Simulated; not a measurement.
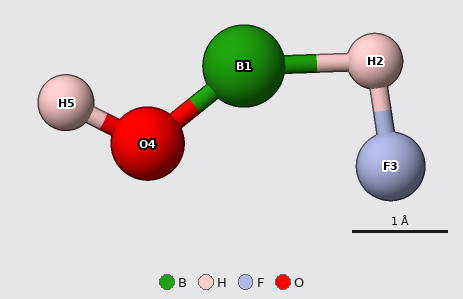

Fig. 1: The input geometry (ball-and-stick view, seen on its broad side; atoms are numbered from 1 in the order of the input). Bond lengths as drawn: B–H 1.39 Å, B–O 1.31 Å, F–H 1.12 Å and H–O 0.97 Å.

# Molecular dynamics of BH2OF (part 1 of 4)

BH2OF, computed with RKS CAM-B3LYP/6-31G*.

It belongs to a series of runs on one base structure; here: dynamics from the highest image of the converged band. Figures and captions count atoms from 1; the log counts them from 0 in places.

The input
```yaml
crystal:
  periodic: [false, false, false]
  atoms:
    - { symbol: B, position_ang: [-0.316829, -0.13539, 0.423201] }
    - { symbol: H, position_ang: [0.920082, 0.162235, 0.980522] }
    - { symbol: F, position_ang: [1.506054, 0.108746, 0.02873] }
    - { symbol: O, position_ang: [-0.920272, -0.416878, -0.700607] }
    - { symbol: H, position_ang: [-1.874134, -0.565414, -0.624545] }
basis:
  gaussian: { orbitals: "6-31G*" }
hamiltonian:
  xc: cam_b3lyp
md:
  timestep: 0.5
  n_steps: 200
  ensemble: nve
  temperature: 300.0
  initial_velocities: maxwell_boltzmann
  seed: 10145
```

Run on 1 thread of Arm Neoverse V1, 24 GiB of memory available, shared host.

Launched with:
```bash
dft run input.yaml --threads 1 --pin off --max-ram 2048MiB --backend cpu --events-out ev --progress --plain --runs-dir out
```

The program's output
```
Engine: dft, aarch64-unknown-linux-gnu
Functional definition: CAM-B3LYP
  parameter alpha = 0.19
  parameter beta = 0.46
  parameter omega = 0.33/bohr
  parameter ac = 0.81
  exchange = (1 - alpha - beta)*b88_x + beta*b88_x_sr(omega) + alpha*exact_x + beta*exact_x_lr(omega)
  correlation = (1 - ac)*vwn5_c + ac*lyp_c
502 factors; integrals over basis functions are off by at most 4.8e-4 eV
167 factors; integrals over basis functions are off by at most 1.3e-6 eV
mean field evaluation 1: about -5464.7539 eV, gradient 4.9e1 eV
mean field evaluation 2: about -5460.9011 eV, gradient 7.1e1 eV
mean field evaluation 4: about -5468.7166 eV, gradient 2.9e0 eV
mean field evaluation 8: about -5468.7291 eV, gradient 1.4e-2 eV
mean field -5468.72907075 eV, -200.9720865125 hartree, gradient 2.2e-5 eV, S^2 0.000000; 0 other end points of the search recorded, 0 dependent functions left out
the calculation of the forces begins
reference -5468.72914153 eV, -200.9720891136 hartree; 12, 12 occupied and 37, 37 virtual orbitals, 502 factors
md step     0: t =     0.00 fs  T =   300.0 K  F+E_penalty+E_count = -5468.72907075 eV  E_kin = 0.116334 eV  conserved = -5468.61273676 eV  (23 SCF iters)
these checks for a lower state are left out or cut short: starts, cluster_reference, orbital_swaps, neighbouring_geometries, increment
502 factors; integrals over basis functions are off by at most 4.7e-4 eV
167 factors; integrals over basis functions are off by at most 1.3e-6 eV
mean field evaluation 16: about -5468.7291 eV, gradient 2.4e-3 eV
mean field -5468.72839946 eV, -200.9720618428 hartree, gradient 8.3e-5 eV, S^2 0.000000; 0 other end points of the search recorded, 0 dependent functions left out
the calculation of the forces begins
reference -5468.72847024 eV, -200.9720644442 hartree; 12, 12 occupied and 37, 37 virtual orbitals, 502 factors
md step     1: t =     0.50 fs  T =   298.3 K  F+E_penalty+E_count = -5468.72839946 eV  E_kin = 0.115660 eV  conserved = -5468.61273982 eV  (25 SCF iters)
[... from here on the SCF iterations and repeated set-up lines of each step are left out, up to the last step ...]
md step     2: t =     1.00 fs  T =   293.1 K  F+E_penalty+E_count = -5468.72638972 eV  E_kin = 0.113655 eV  conserved = -5468.61273444 eV  (25 SCF iters)
md step     3: t =     1.50 fs  T =   284.8 K  F+E_penalty+E_count = -5468.72315870 eV  E_kin = 0.110438 eV  conserved = -5468.61272075 eV  (25 SCF iters)
md step     4: t =     2.00 fs  T =   274.0 K  F+E_penalty+E_count = -5468.71895521 eV  E_kin = 0.106255 eV  conserved = -5468.61269985 eV  (25 SCF iters)
md step     5: t =     2.50 fs  T =   261.7 K  F+E_penalty+E_count = -5468.71414206 eV  E_kin = 0.101469 eV  conserved = -5468.61267351 eV  (25 SCF iters)
md step     6: t =     3.00 fs  T =   248.9 K  F+E_penalty+E_count = -5468.70916579 eV  E_kin = 0.096522 eV  conserved = -5468.61264419 eV  (25 SCF iters)
md step     7: t =     3.50 fs  T =   237.0 K  F+E_penalty+E_count = -5468.70451566 eV  E_kin = 0.091901 eV  conserved = -5468.61261499 eV  (25 SCF iters)
md step     8: t =     4.00 fs  T =   227.2 K  F+E_penalty+E_count = -5468.70067582 eV  E_kin = 0.088087 eV  conserved = -5468.61258882 eV  (25 SCF iters)
md step     9: t =     4.50 fs  T =   220.5 K  F+E_penalty+E_count = -5468.69807758 eV  E_kin = 0.085509 eV  conserved = -5468.61256835 eV  (25 SCF iters)
md step    10: t =     5.00 fs  T =   217.9 K  F+E_penalty+E_count = -5468.69705712 eV  E_kin = 0.084501 eV  conserved = -5468.61255562 eV  (25 SCF iters)
md step    11: t =     5.50 fs  T =   219.9 K  F+E_penalty+E_count = -5468.69782390 eV  E_kin = 0.085272 eV  conserved = -5468.61255167 eV  (25 SCF iters)
md step    12: t =     6.00 fs  T =   226.6 K  F+E_penalty+E_count = -5468.70044430 eV  E_kin = 0.087888 eV  conserved = -5468.61255657 eV  (25 SCF iters)
md step    13: t =     6.50 fs  T =   237.9 K  F+E_penalty+E_count = -5468.70484146 eV  E_kin = 0.092272 eV  conserved = -5468.61256936 eV  (25 SCF iters)
md step    14: t =     7.00 fs  T =   253.3 K  F+E_penalty+E_count = -5468.71081165 eV  E_kin = 0.098223 eV  conserved = -5468.61258817 eV  (25 SCF iters)
md step    15: t =     7.50 fs  T =   271.9 K  F+E_penalty+E_count = -5468.71805439 eV  E_kin = 0.105444 eV  conserved = -5468.61261053 eV  (25 SCF iters)
md step    16: t =     8.00 fs  T =   292.9 K  F+E_penalty+E_count = -5468.72621220 eV  E_kin = 0.113579 eV  conserved = -5468.61263364 eV  (25 SCF iters)
md step    17: t =     8.50 fs  T =   315.3 K  F+E_penalty+E_count = -5468.73491436 eV  E_kin = 0.122259 eV  conserved = -5468.61265507 eV  (25 SCF iters)
md step    18: t =     9.00 fs  T =   338.2 K  F+E_penalty+E_count = -5468.74381744 eV  E_kin = 0.131145 eV  conserved = -5468.61267263 eV  (24 SCF iters)
md step    19: t =     9.50 fs  T =   360.9 K  F+E_penalty+E_count = -5468.75263751 eV  E_kin = 0.139952 eV  conserved = -5468.61268528 eV  (25 SCF iters)
md step    20: t =    10.00 fs  T =   382.9 K  F+E_penalty+E_count = -5468.76116715 eV  E_kin = 0.148474 eV  conserved = -5468.61269313 eV  (25 SCF iters)
md step    21: t =    10.50 fs  T =   403.8 K  F+E_penalty+E_count = -5468.76927474 eV  E_kin = 0.156577 eV  conserved = -5468.61269732 eV  (25 SCF iters)
md step    22: t =    11.00 fs  T =   423.4 K  F+E_penalty+E_count = -5468.77688705 eV  E_kin = 0.164187 eV  conserved = -5468.61269986 eV  (25 SCF iters)
md step    23: t =    11.50 fs  T =   441.6 K  F+E_penalty+E_count = -5468.78395972 eV  E_kin = 0.171257 eV  conserved = -5468.61270280 eV  (25 SCF iters)
md step    24: t =    12.00 fs  T =   458.3 K  F+E_penalty+E_count = -5468.79044632 eV  E_kin = 0.177739 eV  conserved = -5468.61270754 eV  (25 SCF iters)
md step    25: t =    12.50 fs  T =   473.4 K  F+E_penalty+E_count = -5468.79627869 eV  E_kin = 0.183565 eV  conserved = -5468.61271385 eV  (24 SCF iters)
md step    26: t =    13.00 fs  T =   486.5 K  F+E_penalty+E_count = -5468.80137206 eV  E_kin = 0.188653 eV  conserved = -5468.61271955 eV  (25 SCF iters)
md step    27: t =    13.50 fs  T =   497.6 K  F+E_penalty+E_count = -5468.80566150 eV  E_kin = 0.192941 eV  conserved = -5468.61272038 eV  (25 SCF iters)
md step    28: t =    14.00 fs  T =   506.6 K  F+E_penalty+E_count = -5468.80916515 eV  E_kin = 0.196453 eV  conserved = -5468.61271170 eV  (25 SCF iters)
md step    29: t =    14.50 fs  T =   514.1 K  F+E_penalty+E_count = -5468.81205054 eV  E_kin = 0.199359 eV  conserved = -5468.61269120 eV  (25 SCF iters)
md step    30: t =    15.00 fs  T =   520.9 K  F+E_penalty+E_count = -5468.81466541 eV  E_kin = 0.202004 eV  conserved = -5468.61266104 eV  (25 SCF iters)
md step    31: t =    15.50 fs  T =   528.3 K  F+E_penalty+E_count = -5468.81749710 eV  E_kin = 0.204868 eV  conserved = -5468.61262900 eV  (25 SCF iters)
md step    32: t =    16.00 fs  T =   537.5 K  F+E_penalty+E_count = -5468.82104966 eV  E_kin = 0.208444 eV  conserved = -5468.61260601 eV  (25 SCF iters)
md step    33: t =    16.50 fs  T =   549.5 K  F+E_penalty+E_count = -5468.82567720 eV  E_kin = 0.213076 eV  conserved = -5468.61260094 eV  (25 SCF iters)
md step    34: t =    17.00 fs  T =   564.3 K  F+E_penalty+E_count = -5468.83145245 eV  E_kin = 0.218837 eV  conserved = -5468.61261540 eV  (25 SCF iters)
md step    35: t =    17.50 fs  T =   581.5 K  F+E_penalty+E_count = -5468.83814735 eV  E_kin = 0.225505 eV  conserved = -5468.61264191 eV  (25 SCF iters)
md step    36: t =    18.00 fs  T =   600.0 K  F+E_penalty+E_count = -5468.84534856 eV  E_kin = 0.232681 eV  conserved = -5468.61266794 eV  (25 SCF iters)
md step    37: t =    18.50 fs  T =   618.8 K  F+E_penalty+E_count = -5468.85265208 eV  E_kin = 0.239970 eV  conserved = -5468.61268192 eV  (25 SCF iters)
md step    38: t =    19.00 fs  T =   637.4 K  F+E_penalty+E_count = -5468.85983991 eV  E_kin = 0.247161 eV  conserved = -5468.61267922 eV  (24 SCF iters)
md step    39: t =    19.50 fs  T =   655.8 K  F+E_penalty+E_count = -5468.86695246 eV  E_kin = 0.254289 eV  conserved = -5468.61266356 eV  (25 SCF iters)
md step    40: t =    20.00 fs  T =   674.6 K  F+E_penalty+E_count = -5468.87423026 eV  E_kin = 0.261585 eV  conserved = -5468.61264506 eV  (25 SCF iters)
md step    41: t =    20.50 fs  T =   694.5 K  F+E_penalty+E_count = -5468.88195715 eV  E_kin = 0.269322 eV  conserved = -5468.61263555 eV  (25 SCF iters)
md step    42: t =    21.00 fs  T =   716.0 K  F+E_penalty+E_count = -5468.89027556 eV  E_kin = 0.277632 eV  conserved = -5468.61264364 eV  (25 SCF iters)
md step    43: t =    21.50 fs  T =   738.5 K  F+E_penalty+E_count = -5468.89905020 eV  E_kin = 0.286379 eV  conserved = -5468.61267153 eV  (25 SCF iters)
md step    44: t =    22.00 fs  T =   761.1 K  F+E_penalty+E_count = -5468.90783736 eV  E_kin = 0.295124 eV  conserved = -5468.61271312 eV  (25 SCF iters)
md step    45: t =    22.50 fs  T =   782.0 K  F+E_penalty+E_count = -5468.91598523 eV  E_kin = 0.303231 eV  conserved = -5468.61275465 eV  (25 SCF iters)
md step    46: t =    23.00 fs  T =   799.6 K  F+E_penalty+E_count = -5468.92284628 eV  E_kin = 0.310066 eV  conserved = -5468.61278026 eV  (25 SCF iters)
md step    47: t =    23.50 fs  T =   813.0 K  F+E_penalty+E_count = -5468.92802516 eV  E_kin = 0.315247 eV  conserved = -5468.61277845 eV  (25 SCF iters)
md step    48: t =    24.00 fs  T =   822.1 K  F+E_penalty+E_count = -5468.93155151 eV  E_kin = 0.318802 eV  conserved = -5468.61274958 eV  (25 SCF iters)
md step    49: t =    24.50 fs  T =   828.2 K  F+E_penalty+E_count = -5468.93386911 eV  E_kin = 0.321161 eV  conserved = -5468.61270783 eV  (25 SCF iters)
md step    50: t =    25.00 fs  T =   832.8 K  F+E_penalty+E_count = -5468.93561520 eV  E_kin = 0.322940 eV  conserved = -5468.61267485 eV  (25 SCF iters)
md step    51: t =    25.50 fs  T =   837.1 K  F+E_penalty+E_count = -5468.93729182 eV  E_kin = 0.324625 eV  conserved = -5468.61266658 eV  (25 SCF iters)
md step    52: t =    26.00 fs  T =   841.6 K  F+E_penalty+E_count = -5468.93902422 eV  E_kin = 0.326341 eV  conserved = -5468.61268297 eV  (25 SCF iters)
md step    53: t =    26.50 fs  T =   845.5 K  F+E_penalty+E_count = -5468.94056236 eV  E_kin = 0.327854 eV  conserved = -5468.61270803 eV  (25 SCF iters)
md step    54: t =    27.00 fs  T =   847.9 K  F+E_penalty+E_count = -5468.94152369 eV  E_kin = 0.328803 eV  conserved = -5468.61272066 eV  (25 SCF iters)
md step    55: t =    27.50 fs  T =   848.4 K  F+E_penalty+E_count = -5468.94171544 eV  E_kin = 0.329008 eV  conserved = -5468.61270769 eV  (24 SCF iters)
md step    56: t =    28.00 fs  T =   847.6 K  F+E_penalty+E_count = -5468.94133752 eV  E_kin = 0.328667 eV  conserved = -5468.61267090 eV  (24 SCF iters)
md step    57: t =    28.50 fs  T =   846.7 K  F+E_penalty+E_count = -5468.94095953 eV  E_kin = 0.328335 eV  conserved = -5468.61262443 eV  (25 SCF iters)
md step    58: t =    29.00 fs  T =   847.7 K  F+E_penalty+E_count = -5468.94130302 eV  E_kin = 0.328716 eV  conserved = -5468.61258725 eV  (24 SCF iters)
md step    59: t =    29.50 fs  T =   852.0 K  F+E_penalty+E_count = -5468.94294612 eV  E_kin = 0.330372 eV  conserved = -5468.61257460 eV  (25 SCF iters)
md step    60: t =    30.00 fs  T =   860.0 K  F+E_penalty+E_count = -5468.94608404 eV  E_kin = 0.333492 eV  conserved = -5468.61259214 eV  (25 SCF iters)
md step    61: t =    30.50 fs  T =   871.1 K  F+E_penalty+E_count = -5468.95044020 eV  E_kin = 0.337806 eV  conserved = -5468.61263370 eV  (25 SCF iters)
md step    62: t =    31.00 fs  T =   883.7 K  F+E_penalty+E_count = -5468.95536375 eV  E_kin = 0.342681 eV  conserved = -5468.61268322 eV  (25 SCF iters)
md step    63: t =    31.50 fs  T =   895.8 K  F+E_penalty+E_count = -5468.96008218 eV  E_kin = 0.347361 eV  conserved = -5468.61272074 eV  (25 SCF iters)
md step    64: t =    32.00 fs  T =   905.9 K  F+E_penalty+E_count = -5468.96401140 eV  E_kin = 0.351280 eV  conserved = -5468.61273149 eV  (25 SCF iters)
md step    65: t =    32.50 fs  T =   913.6 K  F+E_penalty+E_count = -5468.96698096 eV  E_kin = 0.354266 eV  conserved = -5468.61271447 eV  (25 SCF iters)
md step    66: t =    33.00 fs  T =   919.5 K  F+E_penalty+E_count = -5468.96924432 eV  E_kin = 0.356559 eV  conserved = -5468.61268490 eV  (25 SCF iters)
md step    67: t =    33.50 fs  T =   924.7 K  F+E_penalty+E_count = -5468.97124364 eV  E_kin = 0.358577 eV  conserved = -5468.61266638 eV  (25 SCF iters)
md step    68: t =    34.00 fs  T =   929.8 K  F+E_penalty+E_count = -5468.97325222 eV  E_kin = 0.360577 eV  conserved = -5468.61267562 eV  (25 SCF iters)
md step    69: t =    34.50 fs  T =   934.6 K  F+E_penalty+E_count = -5468.97512303 eV  E_kin = 0.362412 eV  conserved = -5468.61271083 eV  (25 SCF iters)
md step    70: t =    35.00 fs  T =   937.6 K  F+E_penalty+E_count = -5468.97631771 eV  E_kin = 0.363565 eV  conserved = -5468.61275252 eV  (25 SCF iters)
md step    71: t =    35.50 fs  T =   937.2 K  F+E_penalty+E_count = -5468.97620246 eV  E_kin = 0.363426 eV  conserved = -5468.61277648 eV  (25 SCF iters)
md step    72: t =    36.00 fs  T =   932.6 K  F+E_penalty+E_count = -5468.97441793 eV  E_kin = 0.361650 eV  conserved = -5468.61276838 eV  (25 SCF iters)
md step    73: t =    36.50 fs  T =   924.2 K  F+E_penalty+E_count = -5468.97110084 eV  E_kin = 0.358370 eV  conserved = -5468.61273066 eV  (25 SCF iters)
md step    74: t =    37.00 fs  T =   913.3 K  F+E_penalty+E_count = -5468.96685097 eV  E_kin = 0.354172 eV  conserved = -5468.61267882 eV  (25 SCF iters)
md step    75: t =    37.50 fs  T =   902.2 K  F+E_penalty+E_count = -5468.96249052 eV  E_kin = 0.349858 eV  conserved = -5468.61263289 eV  (25 SCF iters)
md step    76: t =    38.00 fs  T =   892.6 K  F+E_penalty+E_count = -5468.95874961 eV  E_kin = 0.346141 eV  conserved = -5468.61260851 eV  (25 SCF iters)
md step    77: t =    38.50 fs  T =   885.6 K  F+E_penalty+E_count = -5468.95601814 eV  E_kin = 0.343407 eV  conserved = -5468.61261109 eV  (25 SCF iters)
md step    78: t =    39.00 fs  T =   881.0 K  F+E_penalty+E_count = -5468.95425760 eV  E_kin = 0.341623 eV  conserved = -5468.61263424 eV  (24 SCF iters)
md step    79: t =    39.50 fs  T =   877.9 K  F+E_penalty+E_count = -5468.95310043 eV  E_kin = 0.340438 eV  conserved = -5468.61266250 eV  (25 SCF iters)
md step    80: t =    40.00 fs  T =   875.3 K  F+E_penalty+E_count = -5468.95209499 eV  E_kin = 0.339418 eV  conserved = -5468.61267737 eV  (25 SCF iters)
md step    81: t =    40.50 fs  T =   872.5 K  F+E_penalty+E_count = -5468.95099278 eV  E_kin = 0.338326 eV  conserved = -5468.61266684 eV  (25 SCF iters)
md step    82: t =    41.00 fs  T =   869.8 K  F+E_penalty+E_count = -5468.94993264 eV  E_kin = 0.337299 eV  conserved = -5468.61263340 eV  (25 SCF iters)
md step    83: t =    41.50 fs  T =   868.6 K  F+E_penalty+E_count = -5468.94940152 eV  E_kin = 0.336806 eV  conserved = -5468.61259503 eV  (25 SCF iters)
md step    84: t =    42.00 fs  T =   870.0 K  F+E_penalty+E_count = -5468.94996078 eV  E_kin = 0.337384 eV  conserved = -5468.61257628 eV  (25 SCF iters)
md step    85: t =    42.50 fs  T =   874.9 K  F+E_penalty+E_count = -5468.95187906 eV  E_kin = 0.339287 eV  conserved = -5468.61259236 eV  (25 SCF iters)
md step    86: t =    43.00 fs  T =   882.6 K  F+E_penalty+E_count = -5468.95490394 eV  E_kin = 0.342265 eV  conserved = -5468.61263912 eV  (25 SCF iters)
md step    87: t =    43.50 fs  T =   891.3 K  F+E_penalty+E_count = -5468.95832727 eV  E_kin = 0.345632 eV  conserved = -5468.61269532 eV  (25 SCF iters)
md step    88: t =    44.00 fs  T =   898.9 K  F+E_penalty+E_count = -5468.96130627 eV  E_kin = 0.348570 eV  conserved = -5468.61273634 eV  (25 SCF iters)
md step    89: t =    44.50 fs  T =   903.8 K  F+E_penalty+E_count = -5468.96323624 eV  E_kin = 0.350488 eV  conserved = -5468.61274837 eV  (25 SCF iters)
md step    90: t =    45.00 fs  T =   905.7 K  F+E_penalty+E_count = -5468.96396237 eV  E_kin = 0.351229 eV  conserved = -5468.61273372 eV  (25 SCF iters)
md step    91: t =    45.50 fs  T =   905.2 K  F+E_penalty+E_count = -5468.96374421 eV  E_kin = 0.351037 eV  conserved = -5468.61270672 eV  (25 SCF iters)
md step    92: t =    46.00 fs  T =   903.5 K  F+E_penalty+E_count = -5468.96303155 eV  E_kin = 0.350347 eV  conserved = -5468.61268499 eV  (25 SCF iters)
md step    93: t =    46.50 fs  T =   901.3 K  F+E_penalty+E_count = -5468.96218549 eV  E_kin = 0.349504 eV  conserved = -5468.61268119 eV  (25 SCF iters)
md step    94: t =    47.00 fs  T =   898.9 K  F+E_penalty+E_count = -5468.96127521 eV  E_kin = 0.348577 eV  conserved = -5468.61269815 eV  (25 SCF iters)
md step    95: t =    47.50 fs  T =   895.6 K  F+E_penalty+E_count = -5468.96003072 eV  E_kin = 0.347303 eV  conserved = -5468.61272786 eV  (25 SCF iters)
md step    96: t =    48.00 fs  T =   890.2 K  F+E_penalty+E_count = -5468.95796892 eV  E_kin = 0.345215 eV  conserved = -5468.61275440 eV  (25 SCF iters)
md step    97: t =    48.50 fs  T =   881.6 K  F+E_penalty+E_count = -5468.95464550 eV  E_kin = 0.341885 eV  conserved = -5468.61276019 eV  (25 SCF iters)
md step    98: t =    49.00 fs  T =   869.5 K  F+E_penalty+E_count = -5468.94992911 eV  E_kin = 0.337194 eV  conserved = -5468.61273520 eV  (24 SCF iters)
md step    99: t =    49.50 fs  T =   854.8 K  F+E_penalty+E_count = -5468.94415975 eV  E_kin = 0.331476 eV  conserved = -5468.61268381 eV  (25 SCF iters)
md step   100: t =    50.00 fs  T =   839.3 K  F+E_penalty+E_count = -5468.93808410 eV  E_kin = 0.325459 eV  conserved = -5468.61262537 eV  (25 SCF iters)
md step   101: t =    50.50 fs  T =   825.2 K  F+E_penalty+E_count = -5468.93256550 eV  E_kin = 0.319981 eV  conserved = -5468.61258493 eV  (25 SCF iters)
md step   102: t =    51.00 fs  T =   813.9 K  F+E_penalty+E_count = -5468.92821008 eV  E_kin = 0.315632 eV  conserved = -5468.61257854 eV  (25 SCF iters)
md step   103: t =    51.50 fs  T =   805.9 K  F+E_penalty+E_count = -5468.92512748 eV  E_kin = 0.312524 eV  conserved = -5468.61260355 eV  (25 SCF iters)
md step   104: t =    52.00 fs  T =   800.3 K  F+E_penalty+E_count = -5468.92296985 eV  E_kin = 0.310329 eV  conserved = -5468.61264122 eV  (25 SCF iters)
md step   105: t =    52.50 fs  T =   795.7 K  F+E_penalty+E_count = -5468.92121014 eV  E_kin = 0.308541 eV  conserved = -5468.61266953 eV  (25 SCF iters)
md step   106: t =    53.00 fs  T =   791.2 K  F+E_penalty+E_count = -5468.91947110 eV  E_kin = 0.306795 eV  conserved = -5468.61267599 eV  (25 SCF iters)
md step   107: t =    53.50 fs  T =   786.7 K  F+E_penalty+E_count = -5468.91771137 eV  E_kin = 0.305049 eV  conserved = -5468.61266264 eV  (25 SCF iters)
```

The CAM-B3LYP/6-31G* dynamics run behind this (5 atoms in its input) needed 3 min (wall time) on one thread of Arm Neoverse V1. The machine was shared with other jobs. The program was a development build.
